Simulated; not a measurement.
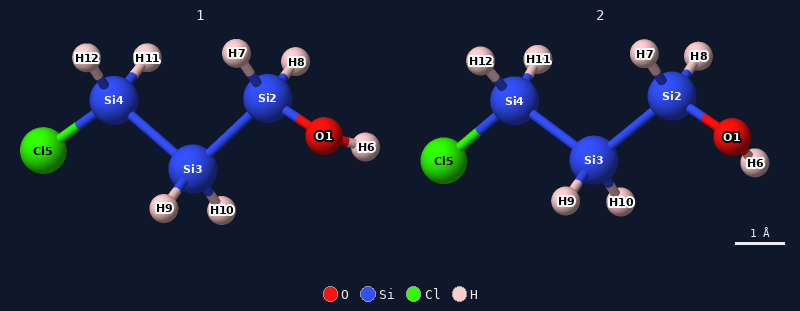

Two geometries of Si$_{3}$H$_{7}$OCl, drawn at one scale. One is the start of a relaxation, the other its converged end. Style: ball-and-stick. Shown at a tilt.

Theory: RKS B3LYP-D4/STO-3G. Set-up: no spin polarisation; force threshold 0.02 eV/Å; at most 50 steps.

### Which geometry has the lower energy?

Structure 2 is the relaxed one. The run was meant to prepare an end point of a later path (hydrogen shift) calculation, from a guessed geometry; whether the relaxed structure still is that end point isn't judged here. The energy falls by 80.5 kJ/mol in 8 accepted moves (9 points after the start). Largest force component: 4.4 eV/Å at the start, 0.0032 eV/Å at the end. The line search rejected the trial step at point 7 of the run, counted from 0. The atom that moves furthest after the best rigid fit is H6 (0.41 Å). Largest moves by element: H 0.41 Å, Cl 0.21 Å, O 0.21 Å, Si 0.19 Å. Near-neighbour distances that change, for instance: O1–Si2 1.600 → 1.724 Å, Si4–H11 1.558 → 1.448 Å, Si4–Cl5 2.035 → 2.120 Å, Si3–H9 1.520 → 1.446 Å. Among the angles between lasting bonds that change: Si2–O1–H6 118.7° → 104.1°, Si2–Si3–Si4 102.8° → 111.3°, Si3–Si4–H11 106.8° → 112.8°. Among other motions, groups turn about O1–Si2 by about 30°.

Limits of the set-up: STO-3G is a minimal basis, so the numbers are rough.

Cost: the B3LYP-D4/STO-3G relaxation behind this (12 atoms in its input) took 48 s (wall time) on one thread of Intel Xeon at 2.7 GHz, with a peak memory of 0.15 GiB. Launch command: `dft run input.yaml --threads 1 --pin off --max-ram 2048MiB --backend cpu --events-out ev --progress --plain --runs-dir out`. The host was shared, so the time is rough. The program was a development build.
